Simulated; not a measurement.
## SnH$_{5}$Br: geometry relaxation

The run: geometry relaxation of SnH$_{5}$Br. Method and program: RKS PBE0-D4/def2-SVP.

The input holds or restrains some coordinates. It belongs to a series of runs on one base structure; here: pulled along the bonds that form and break, towards end B. Figures and captions count atoms from 1; the log counts them from 0 in places.

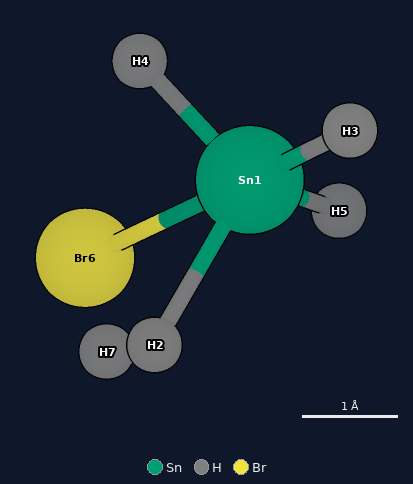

Fig. 1: The structure as given in the input (ball-and-stick view, seen at a tilt; atoms are numbered from 1 in the order of the input). Sticks mark near contacts.

## Input file
```yaml
crystal:
  periodic: [false, false, false]
  atoms:
    - { symbol: Sn, position_ang: [0.0, 0.0, 0.0] }
    - { symbol: H, position_ang: [0.0, 0.0, 2.09] }
    - { symbol: H, position_ang: [1.6408, 0.0, -0.5794] }
    - { symbol: H, position_ang: [-0.8195, 1.4198, -0.5794] }
    - { symbol: H, position_ang: [-0.8195, -1.4198, -0.5794] }
    - { symbol: Br, position_ang: [-2.7426, 0.0, 0.9113] }
    - { symbol: H, position_ang: [-1.0109, 0.0, 2.145] }
basis:
  gaussian: { orbitals: def2-SVP }
hamiltonian:
  xc: pbe0
  dispersion: d4
relax:
  f_tol: 0.15
  max_steps: 25
  restrain:
    - { distance: [0, 5], at: 2.59, k: 30.0 }
    - { distance: [6, 1], at: 0.66, k: 30.0 }
    - { distance: [0, 1], at: 2.94, k: 30.0 }
    - { distance: [6, 5], at: 2.75, k: 30.0 }
output:
  orbitals: {}
```

Launch command:
```bash
dft run input.yaml --threads 1 --pin off --max-ram 2048MiB --backend cpu --events-out ev --progress --plain --runs-dir out
```

## What the program printed
```
The last accepted step is kept in [file] (removed where the run ends without a failure and the disk answers)
Engine: dft, aarch64-unknown-linux-gnu
Functional definition: PBE0
  parameter a = 0.25
  parameter kappa = 0.804
  parameter beta = 0.06672455060314922
  exchange = (1 - a)*pbe_x(kappa = kappa, mu = beta*pi^2/3) + a*exact_x
  correlation = pbe_c(beta = beta)
975 factors; integrals over basis functions are off by at most 5.2e-4 eV
mean field evaluation 1: about -75938.1890 eV, gradient 1.7e1 eV
mean field evaluation 2: about -75935.0194 eV, gradient 3.4e1 eV
mean field evaluation 4: about -75939.2910 eV, gradient 1.1e0 eV
mean field evaluation 8: about -75939.3085 eV, gradient 8.6e-3 eV
mean field evaluation 16: about -75939.3085 eV, gradient 7.4e-5 eV
mean field -75939.30849312 eV, -2790.7181136102 hartree, gradient 7.4e-5 eV, S^2 0.000000; 0 other end points of the search recorded, 0 dependent functions left out
the calculation of the forces begins
reference -75939.30852149 eV, -2790.7181146525 hartree; 31, 31 occupied and 52, 52 virtual orbitals, 975 factors
relax step   1: F+E_penalty+E_count = -75939.42939689 eV  Δ(F+E_penalty+E_count) = +0.000e0 eV  max|allowed force component| = 1.521e0 eV/Å  E_restraint = 19.88715117 eV  max|allowed force component, restraints' pulls added| = 2.634e1 eV/Å  Δτ_max = 0.0000 Å  (27 SCF iters, accepted)
  distance Sn 0 - Br 5 = 2.8900 Å
  distance H 6 - H 1 = 1.0124 Å
  distance Sn 0 - H 1 = 2.0900 Å
  distance H 6 - Br 5 = 2.1262 Å
these checks for a lower state are left out or cut short: starts, cluster_reference, orbital_swaps, neighbouring_geometries, increment
975 factors; integrals over basis functions are off by at most 4.7e-4 eV
mean field -75939.70357170 eV, -2790.7326324802 hartree, gradient 3.0e-5 eV, S^2 0.000000; 0 other end points of the search recorded, 0 dependent functions left out
[... from here on the field's lines of each further geometry are left out, up to the last ...]
relax step   2: F+E_penalty+E_count = -75939.81104082 eV  Δ(F+E_penalty+E_count) = -3.816e-1 eV  max|allowed force component| = 1.076e0 eV/Å  E_restraint = 7.14138327 eV  max|allowed force component, restraints' pulls added| = 1.471e1 eV/Å  Δτ_max = 0.1949 Å  (34 SCF iters, accepted)
relax step   3: F+E_penalty+E_count = -75939.97388811 eV  Δ(F+E_penalty+E_count) = -1.628e-1 eV  max|allowed force component| = 3.623e0 eV/Å  E_restraint = 0.93544612 eV  max|allowed force component, restraints' pulls added| = 5.920e0 eV/Å  Δτ_max = 0.1943 Å  (33 SCF iters, accepted)
relax step   4: F+E_penalty+E_count = -75940.61926886 eV  Δ(F+E_penalty+E_count) = -6.454e-1 eV  max|allowed force component| = 3.445e0 eV/Å  E_restraint = 0.03155461 eV  max|allowed force component, restraints' pulls added| = 2.641e0 eV/Å  Δτ_max = 0.1948 Å  (28 SCF iters, accepted)
relax step   5: F+E_penalty+E_count = -75941.15516908 eV  Δ(F+E_penalty+E_count) = -5.359e-1 eV  max|allowed force component| = 2.492e0 eV/Å  E_restraint = 0.03792691 eV  max|allowed force component, restraints' pulls added| = 1.033e0 eV/Å  Δτ_max = 0.1949 Å  (27 SCF iters, accepted)
relax step   6: F+E_penalty+E_count = -75941.55585803 eV  Δ(F+E_penalty+E_count) = -4.007e-1 eV  max|allowed force component| = 1.574e0 eV/Å  E_restraint = 0.06717017 eV  max|allowed force component, restraints' pulls added| = 7.111e-1 eV/Å  Δτ_max = 0.1972 Å  (27 SCF iters, accepted)
relax step   7: F+E_penalty+E_count = -75941.85012597 eV  Δ(F+E_penalty+E_count) = -2.943e-1 eV  max|allowed force component| = 1.270e0 eV/Å  E_restraint = 0.07875197 eV  max|allowed force component, restraints' pulls added| = 1.054e0 eV/Å  Δτ_max = 0.1950 Å  (27 SCF iters, accepted)
relax step   8: F+E_penalty+E_count = -75942.02611862 eV  Δ(F+E_penalty+E_count) = -1.760e-1 eV  max|allowed force component| = 1.522e0 eV/Å  E_restraint = 0.06844575 eV  max|allowed force component, restraints' pulls added| = 4.826e-1 eV/Å  Δτ_max = 0.1950 Å  (27 SCF iters, accepted)
relax step   9: F+E_penalty+E_count = -75942.11653378 eV  Δ(F+E_penalty+E_count) = -9.042e-2 eV  max|allowed force component| = 1.577e0 eV/Å  E_restraint = 0.06449521 eV  max|allowed force component, restraints' pulls added| = 2.056e-1 eV/Å  Δτ_max = 0.1999 Å  (27 SCF iters, accepted)
relax step  10: F+E_penalty+E_count = -75942.10606393 eV  Δ(F+E_penalty+E_count) = +1.047e-2 eV  max|allowed force component| = 1.948e0 eV/Å  E_restraint = 0.04819674 eV  max|allowed force component, restraints' pulls added| = 5.741e-1 eV/Å  Δτ_max = 0.0896 Å  (25 SCF iters, accepted)
the calculation of the forces begins
reference -75942.02166444 eV, -2790.8178208173 hartree; 31, 31 occupied and 52, 52 virtual orbitals, 975 factors
relax step  11: F+E_penalty+E_count = -75942.12697653 eV  Δ(F+E_penalty+E_count) = -2.091e-2 eV  max|allowed force component| = 1.597e0 eV/Å  E_restraint = 0.06142986 eV  max|allowed force component, restraints' pulls added| = 1.297e-2 eV/Å  Δτ_max = 0.0682 Å  (24 SCF iters, accepted)
  distance Sn 0 - Br 5 = 2.5673 Å
  distance H 6 - H 1 = 0.7185 Å
  distance Sn 0 - H 1 = 2.9513 Å
  distance H 6 - Br 5 = 2.7555 Å
975 factors; integrals over basis functions are off by at most 4.0e-4 eV
mean field evaluation 96: about -75941.5874 eV, gradient 1.2e1 eV
```

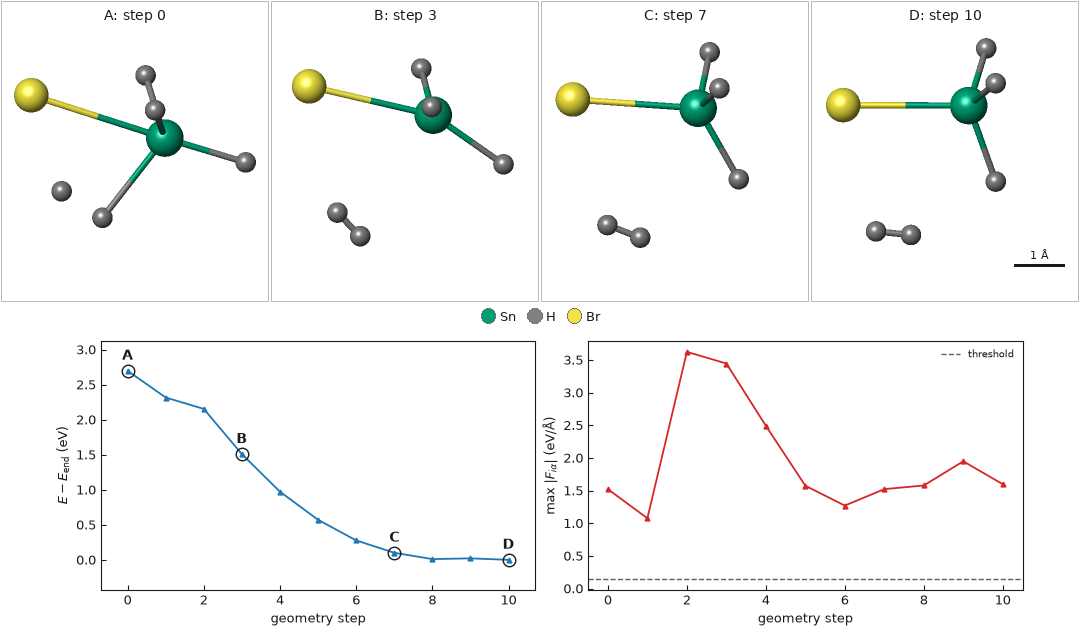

Fig. 2: Frames of the restrained relaxation (ball-and-stick view, seen at a tilt) above the curves, on which the letters mark them (the first geometry is step 0 here and step 1 in the log).

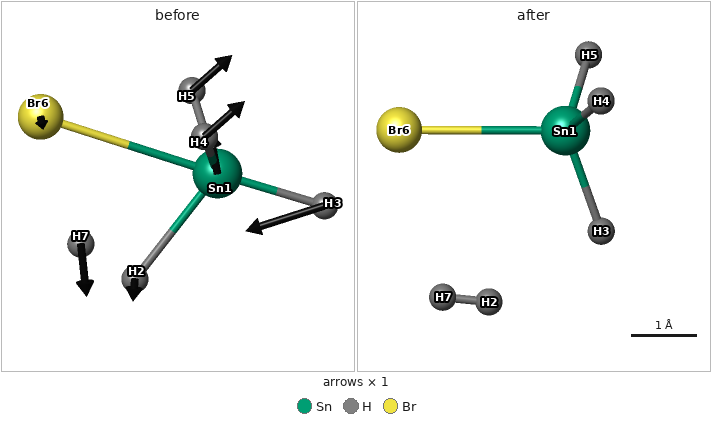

Fig. 3: Before (left) and after (right) the restrained relaxation, at one scale (ball-and-stick view, seen at a tilt). The black arrows give the displacements, at true length. The atom that moves furthest after the best rigid fit is H3 (1.28 Å). Largest moves by element: H 1.28 Å, Sn 0.70 Å, Br 0.21 Å. Distances before and after: Sn1–H2 2.090 → 2.951 Å, Sn1–Br6 2.890 → 2.567 Å, H2–H7 1.012 → 0.718 Å, Sn1–H3 1.740 → 1.702 Å. New bonds form: H2–H7 (1.01 → 0.72 Å). Among the angles that change: H3–Sn1–Br6 178.9° → 110.2°, H4–Sn1–Br6 70.0° → 104.7°, H4–Sn1–H5 109.5° → 112.7°. The energy falls by 2.698 eV in 10 geometry steps. Largest force component: 1.5 eV/Å at the start, 1.6 eV/Å at the end. (Atoms are counted from 1 in the order of the input.)

```
mean field -75942.02163605 eV, -2790.8178197738 hartree, gradient 7.6e-5 eV, S^2 0.000000; 1 other end points of the search recorded, 0 dependent functions left out
the calculation of the forces begins
reference -75942.02166444 eV, -2790.8178208173 hartree; 31, 31 occupied and 52, 52 virtual orbitals, 975 factors
Total energy: -75942.12700492 eV, -2790.8216920083 hartree
Atom 0 at    -0.513976     0.000005    -0.468142 Å, force    -0.636653    -0.000015     0.070959 eV/Å
Atom 1 at     0.191399    -0.000138     2.397674 Å, force     1.597326    -0.000588    -0.555432 eV/Å
Atom 2 at     0.903353     0.000015     0.474549 Å, force    -0.000863    -0.000011     0.005780 eV/Å
Atom 3 at    -0.659230     1.421835    -1.402686 Å, force    -0.000615    -0.007920    -0.000577 eV/Å
Atom 4 at    -0.659217    -1.421826    -1.402688 Å, force    -0.000600     0.007925    -0.000582 eV/Å
Atom 5 at    -2.585899    -0.000022     1.047835 Å, force     0.433116     0.000027    -0.501435 eV/Å
Atom 6 at    -0.428131     0.000131     2.761558 Å, force    -1.391712     0.000583     0.981287 eV/Å
Dipole moment:     0.448515     0.000011    -0.316339 e Å
```

## Trajectory as extended XYZ (Å, eV, eV/Å), 11 frames, from step=1 to step=11
```
7
Properties=species:S:1:pos:R:3:forces:R:3 step=1 energy=-75939.42940
Sn    0.0000    0.0000    0.0000   -1.3024   0.0000  -1.1882
H     0.0000    0.0000    2.0900   -0.9149   0.0000  -0.2390
H     1.6408    0.0000   -0.5794    0.2309   0.0000   0.7547
H    -0.8195    1.4198   -0.5794    0.8157  -0.0878   0.2055
H    -0.8195   -1.4198   -0.5794    0.8157   0.0878   0.2055
Br   -2.7426    0.0000    0.9113   -0.1888   0.0000   1.5212
H    -1.0109    0.0000    2.1450    0.5437   0.0000  -1.2597
7
Properties=species:S:1:pos:R:3:forces:R:3 step=2 energy=-75939.81104
Sn   -0.0977    0.0000   -0.1654   -0.8014   0.0000  -0.6075
H    -0.0477    0.0000    2.2790   -0.1064   0.0000   0.2383
H     1.6402    0.0000   -0.5698   -0.4008   0.0000   1.0755
H    -0.8139    1.4260   -0.5812    0.2685   0.9098  -0.5255
H    -0.8139   -1.4260   -0.5812    0.2685  -0.9098  -0.5255
Br   -2.7674    0.0000    0.8164    0.0117   0.0000   0.4585
H    -0.8513    0.0000    2.2104    0.7598   0.0000  -0.1138
7
Properties=species:S:1:pos:R:3:forces:R:3 step=3 energy=-75939.97389
Sn   -0.2273    0.0000   -0.3102    0.6532   0.0000   0.0229
H    -0.0325    0.0000    2.4450    3.6232   0.0000   0.7192
H     1.6107    0.0000   -0.5277   -1.0545   0.0000   0.9070
H    -0.8167    1.4714   -0.6130    0.0259   1.4375  -0.8974
H    -0.8167   -1.4714   -0.6130    0.0259  -1.4375  -0.8974
Br   -2.7563    0.0000    0.6834   -0.0474   0.0000   0.5908
H    -0.7130    0.0000    2.3436   -3.2264   0.0000  -0.4452
7
Properties=species:S:1:pos:R:3:forces:R:3 step=4 energy=-75940.61927
Sn   -0.3197    0.0000   -0.3632   -0.1664   0.0000  -0.1491
H     0.0351    0.0000    2.5467    3.4446   0.0000   0.6906
H     1.4660    0.0000   -0.3973   -0.5574   0.0000   0.8069
H    -0.7811    1.5729   -0.7377    0.2457   0.3020  -0.7759
H    -0.7811   -1.5729   -0.7377    0.2457  -0.3020  -0.7759
Br   -2.7276    0.0000    0.6669   -0.0083   0.0000   0.6893
H    -0.6432    0.0000    2.4304   -3.2039   0.0000  -0.4859
7
Properties=species:S:1:pos:R:3:forces:R:3 step=5 energy=-75941.15517
Sn   -0.3979    0.0000   -0.3658   -0.1738   0.0000  -0.2465
H     0.0949    0.0000    2.5500    2.4915   0.0000   0.3805
H     1.3739    0.0000   -0.2255   -0.6021   0.0000   0.7467
H    -0.7367    1.5909   -0.8862    0.1202  -0.1349  -0.5693
H    -0.7367   -1.5909   -0.8862    0.1202   0.1349  -0.5693
Br   -2.7425    0.0000    0.7511    0.3397   0.0000   0.4307
H    -0.6067    0.0000    2.4708   -2.2958   0.0000  -0.1728
7
Properties=species:S:1:pos:R:3:forces:R:3 step=6 energy=-75941.55586
Sn   -0.4326    0.0000   -0.3825   -0.2887   0.0000  -0.2088
H     0.1436    0.0000    2.5139    1.5739   0.0000   0.1070
H     1.2925    0.0000   -0.0459   -0.5571   0.0000   0.5887
H    -0.7264    1.5637   -1.0173    0.0922  -0.2284  -0.4261
H    -0.7264   -1.5637   -1.0173    0.0922   0.2284  -0.4261
Br   -2.7212    0.0000    0.8200    0.4758   0.0000   0.2338
H    -0.5812    0.0000    2.5372   -1.3883   0.0000   0.1316
7
Properties=species:S:1:pos:R:3:forces:R:3 step=7 energy=-75941.85013
Sn   -0.4631    0.0000   -0.4041   -0.3797   0.0000  -0.0629
H     0.1740    0.0000    2.4746    1.2697   0.0000  -0.0104
H     1.1942    0.0000    0.1224   -0.4522   0.0000   0.4138
H    -0.7091    1.5200   -1.1407    0.0437  -0.1426  -0.3187
H    -0.7091   -1.5200   -1.1407    0.0437   0.1426  -0.3187
Br   -2.6933    0.0000    0.8912    0.5624   0.0000   0.0017
H    -0.5453    0.0000    2.6054   -1.0876   0.0000   0.2954
7
Properties=species:S:1:pos:R:3:forces:R:3 step=8 energy=-75942.02612
Sn   -0.4850    0.0000   -0.4162   -0.4931   0.0000  -0.0542
H     0.2029    0.0000    2.4553    1.5218   0.0000  -0.1377
H     1.0885    0.0000    0.2863   -0.3192   0.0000   0.2226
H    -0.6970    1.4736   -1.2509    0.0415  -0.0853  -0.1727
H    -0.6970   -1.4736   -1.2509    0.0415   0.0853  -0.1727
Br   -2.6665    0.0000    0.9467    0.5697   0.0000  -0.1696
H    -0.4976    0.0000    2.6380   -1.3621   0.0000   0.4844
7
Properties=species:S:1:pos:R:3:forces:R:3 step=9 energy=-75942.11653
Sn   -0.5222    0.0000   -0.4396   -0.4948   0.0000   0.0049
H     0.2206    0.0000    2.4180    1.5775   0.0000  -0.3225
H     0.9497    0.0000    0.4301   -0.1310   0.0000   0.0618
H    -0.6584    1.4346   -1.3554   -0.0318  -0.0244  -0.0399
H    -0.6584   -1.4346   -1.3554   -0.0318   0.0244  -0.0399
Br   -2.6359    0.0000    1.0205    0.5341   0.0000  -0.4083
H    -0.4469    0.0000    2.6899   -1.4221   0.0000   0.7439
7
Properties=species:S:1:pos:R:3:forces:R:3 step=10 energy=-75942.10606
Sn   -0.5060    0.0000   -0.4648   -0.6465   0.0000  -0.0194
H     0.1650    0.0000    2.4116    1.9478   0.0000  -0.7962
H     0.9483    0.0000    0.4233   -0.0480   0.0000   0.0813
H    -0.6671    1.4286   -1.3932    0.0082  -0.0582   0.0142
H    -0.6671   -1.4286   -1.3932    0.0082   0.0582   0.0142
Br   -2.5825    0.0000    1.0450    0.4431   0.0000  -0.4823
H    -0.4423    0.0000    2.7794   -1.7129   0.0000   1.1882
7
Properties=species:S:1:pos:R:3:forces:R:3 step=11 energy=-75942.12698
Sn   -0.5140    0.0000   -0.4681   -0.6367   0.0000   0.0710
H     0.1914   -0.0001    2.3977    1.5973  -0.0006  -0.5554
H     0.9034    0.0000    0.4745   -0.0009   0.0000   0.0058
H    -0.6592    1.4218   -1.4027   -0.0006  -0.0079  -0.0006
H    -0.6592   -1.4218   -1.4027   -0.0006   0.0079  -0.0006
Br   -2.5859    0.0000    1.0478    0.4331   0.0000  -0.5014
H    -0.4281    0.0001    2.7616   -1.3917   0.0006   0.9813
```

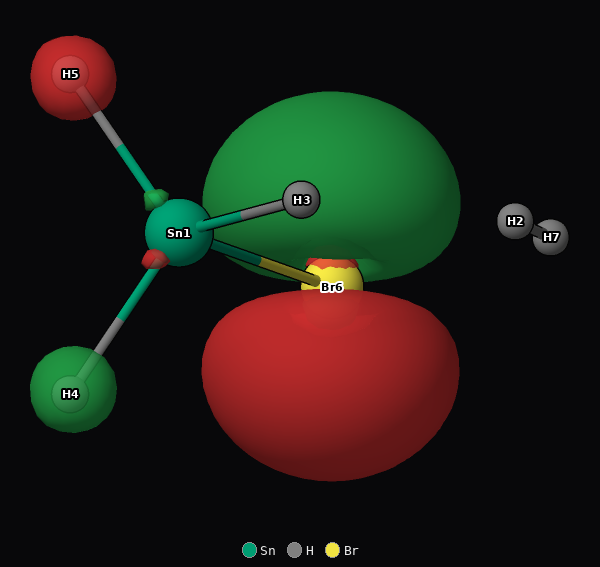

Fig. 4: The HOMO at ±0.15 Å⁻³ᐟ² (green and red are the two phases), seen from the side. Its energy is −7.93 eV.

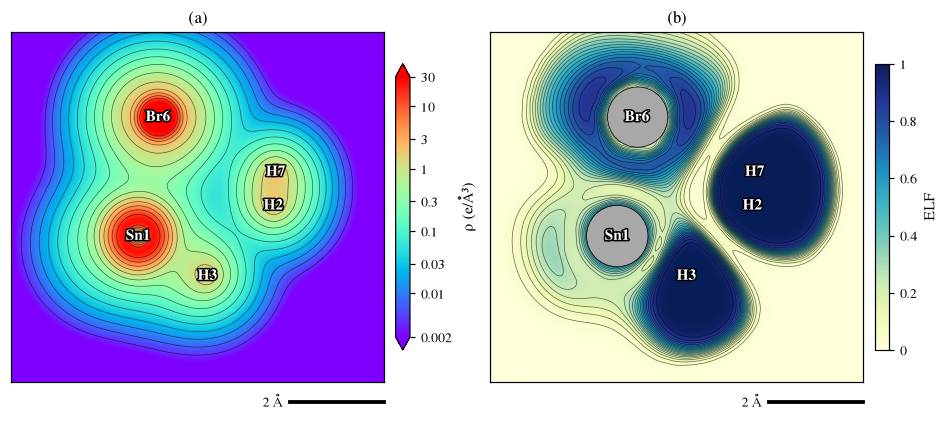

Fig. 5: (a) total electron density; (b) electron localisation function on the plane of atoms H3, Sn1 and Br6. Grey discs, where drawn, cover atomic cores.

## Results in brief

```tsv
quantity	value
outcome	converged under the restraints of the input
total energy	−75942.1270 eV
mean-field energy	−75942.0217 eV
largest force (length of the vector) at the end, held atoms and coordinates included	1.703 eV/Å
hardware	1 thread of Arm Neoverse V1, 24 GiB of memory available, shared host
wall time	45 s
peak memory	0.18 GiB
```
